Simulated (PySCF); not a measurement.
# Frequency calculation of SnBNH$_{6}$

- system: SnBNH$_{6}$, SMILES [BH2][SnH2][NH2]
- method: HF/STO-3G, RHF (PySCF 2.14.0)

The geometry was optimised with HF/STO-3G symmetrised.

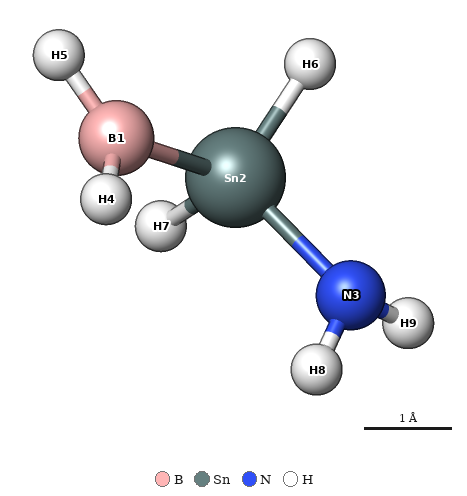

Figure 1. The structure as given in the input (ball-and-stick view, seen at a tilt; atoms are numbered from 1 in the order of the input). Sticks mark near contacts.

**The input (job.py)**
```python
# [BH2][SnH2][NH2]
import numpy
from pyscf import gto, scf, symm
from pyscf.hessian import thermo

molecule = gto.M(
    atom='''
B       -1.571881       0.345533      -1.360140
Sn       0.193748       0.114037      -0.042585
N       -0.271397      -1.124868       1.444633
H       -2.454831      -0.409251      -1.356395
H       -1.669500       1.224785      -2.113097
H        0.640875       1.523910       0.652139
H        1.455235      -0.470316      -0.910162
H       -0.648007      -2.033173       1.161539
H        0.488719      -1.341265       2.094957
''',
    verbose=3,
    basis='sto-3g',
    max_memory=1860,
    cart=True,
)

mf = scf.RHF(molecule)
mf.kernel()

e_tot = mf.e_tot
print('E = %.10f Eh' % e_tot)
hess = mf.Hessian().kernel()
modes = thermo.harmonic_analysis(molecule, hess)
print('frequencies (1/cm)', numpy.round(modes['freq_wavenumber'], 1))
symm.geom.TOLERANCE = 1e-3  # for the symmetry number
th = thermo.thermo(mf, modes['freq_au'], 298.15, 101325)
thermo.dump_thermo(molecule, th)
```

Run on 1 thread of Intel Xeon @ 2.50GHz (Skylake/Cascade Lake), 189 GiB of memory available, shared host.

Launch command:
```bash
OMP_NUM_THREADS=1 python job.py
```

**Output**
```
converged SCF energy = -6048.1304874646
E = -6048.1304874646 Eh
frequencies (1/cm) [  89.6  136.9  190.1  423.7  469.1  594.9  669.7  720.2  759.1  834.4
  937.9 1027.2 1048.3 1511.5 2018.4 2268.1 2301.6 3158.9 3301.2 3941.1
 4122.4]
temperature 298.1500 [K]
pressure 101325.00 [Pa]
Rotational constants [GHz] 11.08612 5.23500 3.77921
Symmetry number 1
Zero-point energy (ZPE) 0.06954 [Eh]   182575.140 [J/mol]
                           tot       elec      trans        rot        vib
Entropy [J/mol/K]       325.857      0.000    171.202    103.752     50.903
Cv [J/mol/K]             82.344      0.000     12.472     12.472     57.401
Cp [J/mol/K]             90.658      0.000     20.786     12.472     57.401
Internal energy [J/mol]                      3718.434   3718.434 190981.207
Internal energy [Eh]   -6048.05491  -6048.13049
Enthalpy [J/mol]                             6197.391   3718.434 190981.207
Enthalpy [Eh]          -6048.05397
Gibbs free energy [J/mol]                  -44846.344 -27215.318 175804.443
Gibbs free energy [Eh] -6048.09097
```

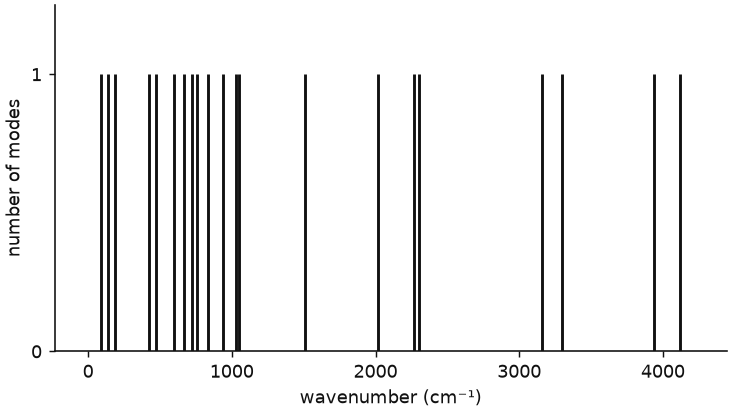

Figure 2. Harmonic vibrational wavenumbers from the force constants; neighbouring modes closer than 18 cm⁻¹ are counted in one stick. 21 modes from 90 to 4122 cm⁻¹, none imaginary.

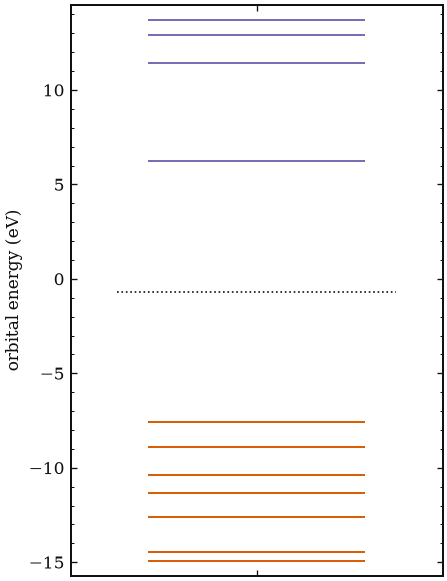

Figure 3. Orbital energies near the frontier; the dotted line parts filled from empty levels, and levels within 0.02 eV of each other stand side by side. Highest filled −7.59 eV, lowest empty 6.22 eV, 13.81 eV apart.

**Results in brief**

| quantity | value |
| --- | --- |
| outcome | converged |
| total energy | −6048.130487 hartree |
| basis functions | 45 |
| HOMO | −7.59 eV |
| LUMO | 6.22 eV |
| zero-point energy | 0.069539 hartree |
| dipole moment | 1.30 D |
| wavenumbers, lowest and highest | 90 and 4122 cm⁻¹ |
| wall time | 66 s |
| peak memory | 0.13 GiB |

**Remarks**

The record of the run, not the program, notes: no relativistic term for heavy atoms.
